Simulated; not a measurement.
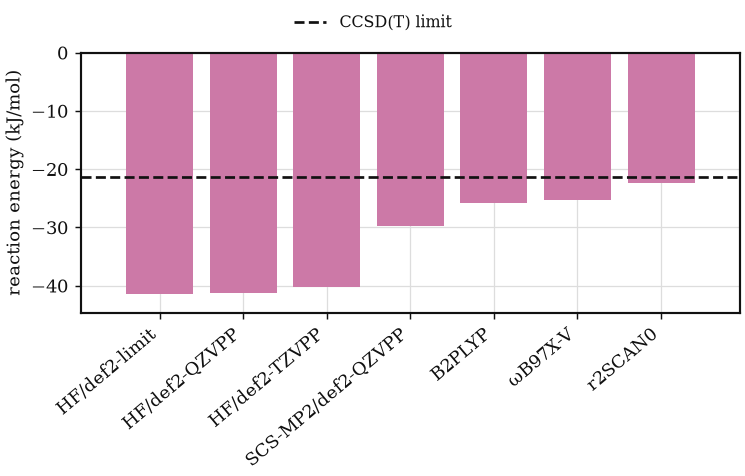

Electronic reaction energy of CH₈SiSn ([CH3][SnH2][SiH3]) + AlNH₄ ([NH2][AlH2]) → AlSiNH₆ ([AlH2][NH][SiH3]) + CH₆Sn ([CH3][SnH3]) (SMILES in brackets) at several levels (functionals in def2-TZVPP unless a basis is named), isolated molecules at PBE0-D4 triple-zeta geometries, minima by their frequencies, no zero-point or thermal terms. The line is frozen-core CCSD(T) at the basis limit (MP2 extrapolated from triple and quadruple zeta, plus CCSD(T) less MP2 in a smaller set). B2PLYP holds a correlation term that converges slowly with the basis, so part of the distance to the limit is basis error. No dispersion term is added to B2PLYP and r2SCAN0. The distance of SCS-MP2/def2-QZVPP to the limit includes basis error. Core potentials past Kr. The limit lies 5.7 kJ/mol from CCSD(T)/def2-TZVPP, so the line itself is uncertain by a part of that.

What do zero-point energy and temperature add?

Zero-point change −5.7 kJ/mol; at 298.15 K and 1 bar the CCSD(T) limit plus thermal terms gives an enthalpy of reaction of −29.0 and a free energy of −24.8 kJ/mol (harmonic PBE0-D4 modes, ideal gas).

Give the values.

```
             level  kJ/mol  less CCSD(T) limit
     HF/def2-limit   −41.4               −20.0
     HF/def2-QZVPP   −41.2               −19.8
     HF/def2-TZVPP   −40.2               −18.8
SCS-MP2/def2-QZVPP   −29.7                −8.3
            B2PLYP   −25.9                −4.5
           ωB97X-V   −25.3                −3.9
           r2SCAN0   −22.4                −1.0
     CCSD(T) limit   −21.4                 0.0
```

Known limits of this run: outer-core shells are correlated without core-valence functions, which makes the correlated values less sure; spin-orbit coupling is left out, and with Sn it can shift these values.
